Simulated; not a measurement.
## 1T-NiS2 bilayer (AA) in a perpendicular field

Wanted: the out-of-plane response of the 1T-NiS2 bilayer (AA). A positive field points along +c.

Program: an electronic-structure code. Level of theory: plane-wave DFT, PBE-D3(BJ), built-in PAW. Results are calculated unless marked as measured.

## 1. Set-up

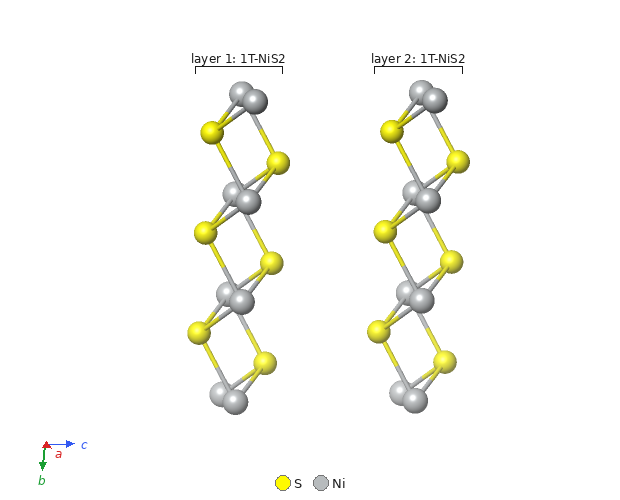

Start, viewed from the side, with the c axis across the page; sulfur yellow, nickel light grey. 1×3×1 cells are drawn. Some periodic images of atoms are drawn too.

The cell holds 6 atoms: 4 S and 2 Ni. Cell: a = 3.350 Å, b = 3.350 Å, c = 45.175 Å, α = 90.0°, β = 90.0°, γ = 120.0°. Regions: layer 1: 1T-NiS2, 3 atoms (2 S and 1 Ni); layer 2: 1T-NiS2, 3 atoms (2 S and 1 Ni). Vacuum lies along c.

## 2. Relaxation

The starting cell is a guess, so the in-plane lattice and the atoms are relaxed first, with the slab cut off from its images along the normal.

input.yaml reads:

```yaml
crystal:
  lattice:
    - [3.35, 0.0, 0.0]
    - [-1.675, 2.9011851027, 0.0]
    - [0.0, 0.0, 45.1748254793]
  atoms:
    - { symbol: S, position: [0.6666666667, 0.3333333333, 0.4216950436] }
    - { symbol: Ni, position: [0.0, 0.0, 0.4442453548] }
    - { symbol: S, position: [0.3333333333, 0.6666666667, 0.4667956659] }
    - { symbol: S, position: [0.6666666667, 0.3333333333, 0.5332043341] }
    - { symbol: Ni, position: [0.0, 0.0, 0.5557546452] }
    - { symbol: S, position: [0.3333333333, 0.6666666667, 0.5783049564] }
  periodic: [true, true, false]
kpoints:
  mp_grid: { grid: [12, 12, 1] }
hamiltonian:
  xc: pbe
  dispersion: d3bj
scf:
  occupations: { method: fermi_dirac, width: 0.05 }
  convergence: { dr2_threshold: 1.0e-09 }
relax:
  f_tol: 0.004
  max_steps: 90
  cell: {}
output:
  write_potential: true
  write_density: true
  volumetric_format: npy
```

Command:

```sh
> dft run input.yaml --threads 2 --pin off --max-ram 3072MiB --backend cpu --events-out ev --progress --plain --runs-dir out
```

Numbers of over 12 decimals in the logs are rounded to 6 here.

What it wrote:

```text
Warning: relax.cell: scf.convergence.dr2_threshold = 1e-9 eV is looser than the 2.05796840724e-10 eV advised for a relaxation that steers and ends on the stress (1e-10 eV for each atom of the cell: 6, times the square of relax.cell.stress_2d_tol = 0.05 N/m over 17.1 Å (the atoms' height at the walk's start and 5 Å past either face), 2.928e-2 GPa, over a crystal's default 0.05). What an SCF threshold leaves in a stress goes as its square root, and in the free energy as the threshold itself, and one threshold admits the most on a small cell: [figures from the program's tests cut] Set scf.convergence.dr2_threshold to 2.05796840724e-10 eV or tighter. [rest of the remark cut]
Engine: dft, aarch64-unknown-linux-gnu
Pseudopotentials: kind: paw
Pseudopotential: S, paw, valence charge 6, recommended cutoff 420 eV (normal), S.paw
Pseudopotential: Ni, paw, valence charge 18, recommended cutoff 420 eV (normal), Ni.paw
Functional definition: PBE
  parameter kappa = 0.804
  parameter beta = 0.066725
  exchange = pbe_x(kappa = kappa, mu = beta*pi^2/3)
  correlation = pbe_c(beta = beta)
Crystal: 6 atoms, lattice volume = 439.053 Å³
Basis set: ecut = 420 eV, 8683 PW (Γ), exchange–correlation on 48×48×640 points (8 copies of the dense FFT grid, shifted against one another)
Bands: 36, of which v1, the nominal top of the filled ones, is band 30 counted from 1 (29 counted from 0)
Symmetry: 12 space group operations
Space group: P-3m1 (ITA 164), of the structure as read, at distance tolerance 7.6e-5 Å
k-points: 19 of 144
Non-local potential: S, projectors of the file, l = 0: 2, l = 1: 2, l = 2: 2
Non-local potential: Ni, projectors of the file, l = 0: 3, l = 1: 2, l = 2: 3, l = 3: 1
PAW form: soft (Blöchl's): semilocal exchange-correlation on the pseudo side does not see the compensation charge
PAW one-centre angular grid: S, 110 points (default); XC on 64 Gauss nodes
PAW one-centre angular grid: Ni, 590 points (default); XC on 64 Gauss nodes
Initial density: superposition of atomic densities (neutral atoms: chi_scale 0, normalization atom), corrected by the library's trained network
Initial wavefunctions: pseudopotential atomic-orbital guess
Functional: x = pbe(κ = 0.804, μ = 0.219515), c = pbe(β = 0.066725)
SCF iter   1: F=—  HF=-15290.275867 eV  |F-HF|=—  |Δ(HF+E_count)|=         —  Δρ=3.04e-3  dr2=2.98e-2  ethr=1.77e-3  ⟨swp⟩=18.8  Hψ=5588  notcnv=0
preconditioner: auto → LDOS  [insulator: Δε(μ)=0.274 eV  Ē_g=8.084 eV  σ=0.050 eV  W_gap=0.60  n_scr=28 (ndim 8)  ℏωp=11.8 eV  f_vac=0.763  D(μ)=1.29/eV (n_scr^D=10)  ε∞_Penn≈3.1  β→1.0]
SCF iter   2: F=—  HF=-15290.286280 eV  |F-HF|=—  |Δ(HF+E_count)|=   1.04e-2  Δρ=5.96e-3  dr2=1.21e-1  ethr=4.97e-5  ⟨swp⟩=4.3  Hψ=1992  notcnv=0
SCF iter   3: F=—  HF=-15290.278694 eV  |F-HF|=—  |Δ(HF+E_count)|=   7.59e-3  Δρ=2.63e-3  dr2=2.13e-2  ethr=4.97e-5  ⟨swp⟩=2.9  Hψ=1381  notcnv=0
SCF iter   4: F=—  HF=-15290.276658 eV  |F-HF|=—  |Δ(HF+E_count)|=   2.04e-3  Δρ=3.57e-4  dr2=5.77e-4  ethr=3.56e-5  ⟨swp⟩=2.6  Hψ=1056  notcnv=0
SCF iter   5: F=—  HF=-15290.276652 eV  |F-HF|=—  |Δ(HF+E_count)|=   6.05e-6  Δρ=5.32e-5  dr2=3.40e-5  ethr=9.62e-7  ⟨swp⟩=3.1  Hψ=1523  notcnv=0
SCF iter   6: F=—  HF=-15290.276578 eV  |F-HF|=—  |Δ(HF+E_count)|=   7.37e-5  Δρ=1.02e-5  dr2=4.50e-7  ethr=5.66e-8  ⟨swp⟩=3.3  Hψ=1372  notcnv=0
SCF iter   7: F=—  HF=-15290.276516 eV  |F-HF|=—  |Δ(HF+E_count)|=   6.22e-5  Δρ=4.84e-6  dr2=1.28e-7  ethr=7.50e-10  ⟨swp⟩=3.2  Hψ=1684  notcnv=0
SCF iter   8: F=—  HF=-15290.276516 eV  |F-HF|=—  |Δ(HF+E_count)|=   2.03e-7  Δρ=1.23e-6  dr2=7.79e-9  ethr=2.13e-10  ⟨swp⟩=2.8  Hψ=1312  notcnv=0
SCF iter   9: F=-15290.276516 eV  HF=-15290.276516 eV  |F-HF|=5.54e-9  |Δ(HF+E_count)|=   1.59e-8  Δρ=3.74e-7  dr2=5.17e-10  ethr=1.67e-12  ⟨swp⟩=12.5  Hψ=6116  notcnv=0
SCF 1 converged in 9 iterations: F = -15290.276516 eV  dr2 = 5.17e-10
  greatest PAW one-centre occupation: 1.000 electrons in one spin orbital (limit 2), on the Ni atom at site 4 (counted from 0), in its partial waves of l = 1
relax step   1: F+E_penalty+E_count = -15290.27651649 eV  Δ(F+E_penalty+E_count) = +0.000e0 eV  max|allowed force component| = 1.939e0 eV/Å  Δτ_max = 0.0000 Å  P = +8.992 N/m  Ω = 439.053 Å³  fix = [c, alpha, beta]  reactions: c +0.000 N/m  (9 SCF iters, accepted)
Crystal: 6 atoms, lattice volume = 430.102 Å³
Basis set: ecut = 420 eV, 8515 PW (Γ), exchange–correlation on 48×48×640 points (8 copies of the dense FFT grid, shifted against one another)
Initial density: handed on by an earlier stage of this run
Initial wavefunctions: those handed on with the density
iter 1 solved again at ethr=1.38e-4 eV; its pass at ethr=3.10e-3 eV (dr2=8.29e-2 eV) is discarded
SCF iter   1: F=—  HF=-15290.772341 eV  |F-HF|=—  |Δ(HF+E_count)|=         —  Δρ=1.07e-2  dr2=8.46e-2  ethr=1.38e-4  ⟨swp⟩=2.4  Hψ=4905  notcnv=0
preconditioner: auto → LDOS  [metal: Δε(μ)=0.016 eV  Ē_g=7.833 eV  σ=0.050 eV  W_gap=0.08  n_scr=28 (ndim 8)  ℏωp=11.9 eV  f_vac=0.761  D(μ)=2.19/eV (n_scr^D=12)  β→1.0]
SCF iter   2: F=—  HF=-15290.809087 eV  |F-HF|=—  |Δ(HF+E_count)|=   3.67e-2  Δρ=2.26e-3  dr2=2.71e-2  ethr=1.38e-4  ⟨swp⟩=2.9  Hψ=1245  notcnv=0
SCF iter   3: F=—  HF=-15290.805554 eV  |F-HF|=—  |Δ(HF+E_count)|=   3.53e-3  Δρ=1.35e-3  dr2=1.01e-2  ethr=4.52e-5  ⟨swp⟩=3.2  Hψ=1647  notcnv=0
SCF iter   4: F=—  HF=-15290.804620 eV  |F-HF|=—  |Δ(HF+E_count)|=   9.34e-4  Δρ=2.81e-4  dr2=7.85e-4  ethr=1.68e-5  ⟨swp⟩=2.8  Hψ=1125  notcnv=0
SCF iter   5: F=—  HF=-15290.804477 eV  |F-HF|=—  |Δ(HF+E_count)|=   1.44e-4  Δρ=9.86e-5  dr2=4.51e-5  ethr=1.31e-6  ⟨swp⟩=2.0  Hψ=1116  notcnv=0
SCF iter   6: F=—  HF=-15290.804357 eV  |F-HF|=—  |Δ(HF+E_count)|=   1.20e-4  Δρ=2.13e-5  dr2=3.75e-6  ethr=7.51e-8  ⟨swp⟩=3.0  Hψ=1612  notcnv=0
SCF iter   7: F=—  HF=-15290.804300 eV  |F-HF|=—  |Δ(HF+E_count)|=   5.66e-5  Δρ=1.06e-5  dr2=4.63e-7  ethr=6.25e-9  ⟨swp⟩=2.5  Hψ=1224  notcnv=0
SCF iter   8: F=—  HF=-15290.804301 eV  |F-HF|=—  |Δ(HF+E_count)|=   4.25e-7  Δρ=2.34e-6  dr2=2.35e-8  ethr=7.71e-10  ⟨swp⟩=2.7  Hψ=1382  notcnv=0
SCF iter   9: F=—  HF=-15290.804301 eV  |F-HF|=—  |Δ(HF+E_count)|=   7.25e-8  Δρ=3.25e-7  dr2=1.14e-9  ethr=3.92e-11  ⟨swp⟩=3.4  Hψ=1558  notcnv=0
SCF iter  10: F=-15290.804301 eV  HF=-15290.804301 eV  |F-HF|=3.55e-10  |Δ(HF+E_count)|=   3.12e-9  Δρ=1.65e-7  dr2=2.01e-10  ethr=1.67e-12  ⟨swp⟩=11.1  Hψ=5545  notcnv=0
SCF 2 converged in 10 iterations: F = -15290.804301 eV  dr2 = 2.01e-10
[...]
SCF iter   7: F=—  HF=-15290.909343 eV  |F-HF|=—  |Δ(HF+E_count)|=   9.39e-5  Δρ=1.75e-5  dr2=2.29e-6  ethr=9.19e-8  ⟨swp⟩=2.5  Hψ=1147  notcnv=0
SCF iter   8: F=—  HF=-15290.909281 eV  |F-HF|=—  |Δ(HF+E_count)|=   6.19e-5  Δρ=4.02e-6  dr2=8.03e-8  ethr=3.81e-9  ⟨swp⟩=3.3  Hψ=1526  notcnv=0
SCF iter   9: F=—  HF=-15290.909281 eV  |F-HF|=—  |Δ(HF+E_count)|=   7.42e-8  Δρ=2.25e-6  dr2=1.57e-8  ethr=1.34e-10  ⟨swp⟩=3.2  Hψ=1591  notcnv=0
SCF iter  10: F=—  HF=-15290.909281 eV  |F-HF|=—  |Δ(HF+E_count)|=   1.33e-8  Δρ=5.21e-7  dr2=1.22e-9  ethr=2.62e-11  ⟨swp⟩=2.6  Hψ=1223  notcnv=0
SCF iter  11: F=-15290.909281 eV  HF=-15290.909281 eV  |F-HF|=5.25e-9  |Δ(HF+E_count)|=   2.19e-8  Δρ=3.12e-7  dr2=3.09e-10  ethr=1.67e-12  ⟨swp⟩=10.9  Hψ=5369  notcnv=0
SCF 3 converged in 11 iterations: F = -15290.909281 eV  dr2 = 3.09e-10
relax step   3: F+E_penalty+E_count = -15290.90928077 eV  Δ(F+E_penalty+E_count) = -1.050e-1 eV  max|allowed force component| = 9.967e-2 eV/Å  Δτ_max = 0.1957 Å  P = +1.223 N/m  Ω = 431.073 Å³  energy of the carried Pulay correction = +2.983e-4 eV  fix = [c, alpha, beta]  reactions: c +0.000 N/m  (11 SCF iters, accepted)
[...]
relax step   4: F+E_penalty+E_count = -15290.91450071 eV  Δ(F+E_penalty+E_count) = -5.220e-3 eV  max|allowed force component| = 7.309e-2 eV/Å  Δτ_max = 0.0604 Å  P = +0.199 N/m  Ω = 435.539 Å³  energy of the carried Pulay correction = +1.307e-4 eV  fix = [c, alpha, beta]  reactions: c +0.000 N/m  (10 SCF iters, accepted)
[...]
relax step   5: F+E_penalty+E_count = -15290.91604955 eV  Δ(F+E_penalty+E_count) = -1.549e-3 eV  max|allowed force component| = 1.020e-2 eV/Å  Δτ_max = 0.0203 Å  P = +0.025 N/m  Ω = 436.499 Å³  energy of the carried Pulay correction = +9.490e-5 eV  fix = [c, alpha, beta]  reactions: c +0.000 N/m  (8 SCF iters, accepted)
[...]
relax step   6: F+E_penalty+E_count = -15290.91606922 eV  Δ(F+E_penalty+E_count) = -1.967e-5 eV  max|allowed force component| = 7.092e-4 eV/Å  Δτ_max = 0.0028 Å  P = -0.002 N/m  Ω = 436.624 Å³  energy of the carried Pulay correction = +9.024e-5 eV  fix = [c, alpha, beta]  reactions: c -0.000 N/m  (6 SCF iters, accepted)
Initial wavefunctions: pseudopotential atomic-orbital guess (no wavefunctions were taken with the density)
iter 1 solved again at ethr=3.78e-7 eV; its pass at ethr=3.10e-3 eV (dr2=2.27e-4 eV) is discarded
SCF iter   1: F=—  HF=-15290.916148 eV  |F-HF|=—  |Δ(HF+E_count)|=         —  Δρ=2.36e-6  dr2=7.75e-9  ethr=3.78e-7  ⟨swp⟩=5.4  Hψ=8148  notcnv=0
eigensolver tolerance schedule: the retry pair's looser diagonalisation over-reported the residual by 29278.20 of it (diagonalisation noise at an unbounded share of the residual, at the tolerance the schedule requests for it); recorded, not acted on — ethr = c·dr2/N_el stays at c = 1.0e-1
preconditioner: auto → LDOS  [metal: Δε(μ)=0.011 eV  Ē_g=7.754 eV  σ=0.050 eV  W_gap=0.06  n_scr=28 (ndim 8)  ℏωp=11.8 eV  f_vac=0.769  D(μ)=2.29/eV (n_scr^D=14)  β→1.0]
SCF iter   2: F=—  HF=-15290.915995 eV  |F-HF|=—  |Δ(HF+E_count)|=   1.53e-4  Δρ=1.04e-5  dr2=3.01e-7  ethr=1.29e-11  ⟨swp⟩=6.2  Hψ=3081  notcnv=0
SCF iter   3: F=—  HF=-15290.915994 eV  |F-HF|=—  |Δ(HF+E_count)|=   1.64e-7  Δρ=3.78e-6  dr2=4.38e-8  ethr=1.29e-11  ⟨swp⟩=2.3  Hψ=1316  notcnv=0
SCF iter   4: F=—  HF=-15290.915994 eV  |F-HF|=—  |Δ(HF+E_count)|=   1.28e-7  Δρ=1.01e-6  dr2=5.52e-9  ethr=1.29e-11  ⟨swp⟩=3.2  Hψ=1423  notcnv=0
SCF iter   5: F=-15290.915995 eV  HF=-15290.915994 eV  |F-HF|=1.28e-8  |Δ(HF+E_count)|=   3.32e-9  Δρ=1.12e-7  dr2=2.10e-10  ethr=1.67e-12  ⟨swp⟩=14.8  Hψ=6512  notcnv=0
SCF 7 converged in 5 iterations: F = -15290.915995 eV  dr2 = 2.10e-10
relax step   7: F+E_penalty+E_count = -15290.91599450 eV  Δ(F+E_penalty+E_count) = +7.472e-5 eV  max|allowed force component| = 7.084e-4 eV/Å  Δτ_max = 0.0000 Å  P = -0.007 N/m  Ω = 436.624 Å³  fix = [c, alpha, beta]  reactions: c -0.000 N/m  stress off target by 6.90e-3 N/m on what of the cell is left free  SCF on the basis re-selected at this cell (its energy is not comparable with the rows above)  (5 SCF iters)
basis re-selected at this cell: Δ(F+E_penalty+E_count) = +7.472e-5 eV, ΔP = -0.005 N/m vs the last step (what re-selecting the basis moved, of the pressure what is left beyond the Pulay correction that the steps carried, after the strain that the cell walked since its last selection, with what the two solves' SCF thresholds leave and, on support functions, any second-order correction that the steps lacked; it is no m [...]
WARN: The output density's exchange-correlation potential varies sharply where the density is thin. Do not read a vacuum level from v_tot or v_xc, or from such a field of the output density. On a cell that repeats whose density bears no net charge and no dipole along the vacuum's axis use v_es (v_loc + v_h of the components); under efield.dipole_correction with no amplitude use v_es + v_field, which holds any externa [...]
SCF converged after 5 iterations
Free energy (F): -15290.915995 eV
Harris-Foulkes:  -15290.915994 eV  (|F-HF|=1.28e-8)
Internal energy: -15290.897780 eV  (E = F + TS)
E sigma→0 (E₀):  -15290.906887 eV
Entropy (-TS):   -0.018215 eV (-3.036 meV/atom)
Fermi energy:    -5.471181 eV
--- Per-component energies (eV) ---
  E_band       = -1751.537331
  E_kinetic    = 989.691527
  E_local      = -297703.667914  (includes V_loc(G=0)·N_el)
  E_nonlocal   = 1377.064844
  E_hartree    = 147605.066438
  E_xc         = -558.341395
  E_vxc        = -569.070444  (∫ρ·V_xc dr)
  E_paw        = -5652.610561  (= ΣΔE_a)
  E_vpaw       = -1055.692937  (= ΣTr[D̂ρ^β])
  E_aug_tail   = 0.001000  (compensation charges beyond the density's cutoff)
  E_ewald      = 138653.794035
  E_disp       = -1.895754  (pairwise vdW)
  E_smearing   = -0.018215  (= −TS)
  E_closure    = 0.000000  (closes the sum)
  Σ components = -15290.915995   (vs F -15290.915995, Δ=0.00e0)
--- Forces (eV/Å), atoms counted from 1 ---
  atom   1  S      0.00000000    -0.00000000    -0.00030816
  atom   2  Ni     0.00000000    -0.00000000     0.00070836
  atom   3  S     -0.00000000     0.00000000    -0.00062350
  atom   4  S     -0.00000000     0.00000000     0.00062350
  atom   5  Ni     0.00000000     0.00000000    -0.00070836
  atom   6  S      0.00000000     0.00000000     0.00030816
  max |Σ_I F_I| component: 9.25e-18 eV/Å
--- 2D stress c σ (N/m, compression-positive) ---
       -0.006903      -0.000000       0.000000
       -0.000000      -0.006903       0.000000
        0.000000       0.000000      -0.000000
  P = ½ c Tr σ = -0.0069 N/m
--- Band table (eV; the first three rows and the last of 19) ---
  k-point 0: bands = [... 26 lower, -6.2219, -5.8784, -5.8784, -4.9309, -4.2544, -4.2544, -3.8651, -3.8651, ... 2 higher]
  k-point 1: bands = [... 26 lower, -6.3046, -6.1674, -5.9369, -4.9438, -4.4620, -4.3315, -4.1933, -3.8944, ... 2 higher]
  k-point 2: bands = [... 26 lower, -6.5513, -6.3907, -6.1562, -5.7280, -4.9091, -4.4704, -4.3185, -3.9367, ... 2 higher]
  k-point 18: bands = [... 26 lower, -7.4278, -7.4278, -7.1596, -7.1596, -5.4232, -5.4232, -4.2264, -4.2264, ... 2 higher]
  the weakly bound empty levels are not read free of the cell's end (no_gap_told)
--- Relaxed structure (6 steps of the walk, 6 accepted, 1 SCFs on fresh bases) ---
  F+E_penalty+E_count = -15290.91599450 eV   max|allowed force component| = 7.084e-4 eV/Å   (the final SCF, on the basis selected at the relaxed cell)
  cell:  # Å, volume = 436.6238 Å³
    - [3.340720, 0, 0]
    - [-1.670360, 2.893149, 0]
    - [0, 0, 45.1748254793]
  atoms:
    - { symbol: S, position: [0.666667, 0.333333, 0.424324] }
    - { symbol: Ni, position: [0, 0, 0.450554] }
    - { symbol: S, position: [0.333333, 0.666667, 0.475899] }
    - { symbol: S, position: [0.666667, 0.333333, 0.524101] }
    - { symbol: Ni, position: [0, 0, 0.549446] }
    - { symbol: S, position: [0.333333, 0.666667, 0.575676] }
```

Wall time 2.5 min (2 threads of Arm Neoverse N1, shared host); peak memory 0.76 GiB.

This run has no spin polarisation, although Ni can carry a moment.

Relaxation path:

```tsv
step	energy less that of the first step (eV)	largest force component (eV/Å)	volume (Å³)
1	0.0000	1.9392	439.05
2	-0.5278	0.6221	430.10
3	-0.6328	0.0997	431.07
4	-0.6380	0.0731	435.54
5	-0.6395	0.0102	436.50
6	-0.6396	0.0007	436.62
7*	-0.6395	0.0007	436.62
```

Relaxation steps marked * repeat the geometry before them on a plane-wave basis chosen anew for their cell, so energy and pressure can jump there.

Forces are held to the 12 operations that the run works with; a distortion that breaks them can't arise in this run.

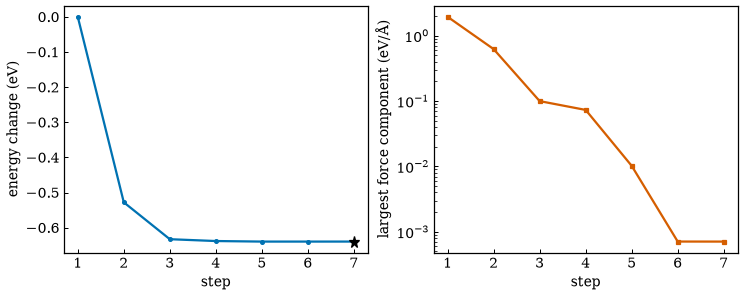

Energy and largest force along the relaxation. Stars mark steps on a basis chosen anew.

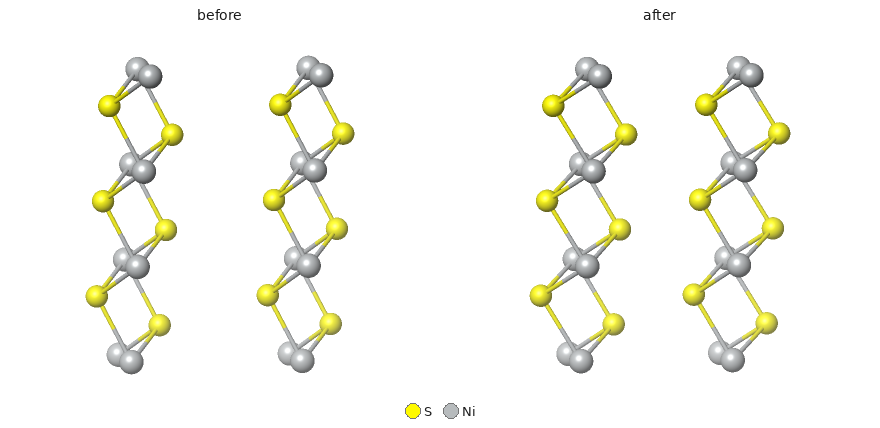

Before and after, at one scale.

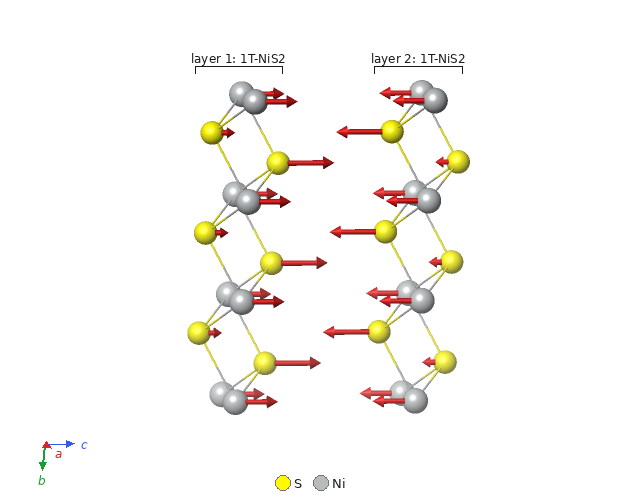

Displacements in the relaxation, exaggerated, measured against the changing cell; the longest in the cell stands for 0.41 Å. 1×3×1 cells are drawn. Some periodic images of atoms are drawn too.

```tsv
cell as run	before	after	change
a (Å)	3.350	3.341	-0.3 %
b (Å)	3.350	3.341	-0.3 %
```

The atoms that moved most (Å, along periodic axes as changes of fractional coordinates times the final cell, across vacuum about the mean position):

```tsv
atom	dx	dy	dz	length
S4	0.000	0.000	-0.411	0.411
S3	0.000	0.000	0.411	0.411
Ni5	0.000	0.000	-0.285	0.285
Ni2	0.000	0.000	0.285	0.285
S1	0.000	0.000	0.119	0.119
S6	0.000	0.000	-0.119	0.119
```

Final coordinates:

```xyz
6
Lattice="3.3407 0.0000 0.0000 -1.6704 2.8931 0.0000 0.0000 0.0000 45.1748" Properties=species:S:1:pos:R:3
S     1.6704    0.9644   19.1688
Ni    0.0000    0.0000   20.3537
S     0.0000    1.9288   21.4987
S     1.6704    0.9644   23.6762
Ni    0.0000    0.0000   24.8211
S     0.0000    1.9288   26.0060
```

Numbers from this step:

* energy at zero smearing: -15290.9069 eV

The lattice constant a goes from 3.350 to 3.341 Å.

[end of part 1 of 2]

[Logs are printed without paths, hosts, clocks, repeated set-up lines and the standing remarks that a program may print on its own settings, such as how far it seeks lower states.]

[Hosts, paths, dates, database ids (printed as entryN), source tags and the programs' standing remarks are cut or masked in the printed files.]

[Maps of the electrostatic potential energy from the program leave out the sawtooth potential of an applied field or a dipole correction, so their vacuum need not be flat; planar profiles and work functions include it.]
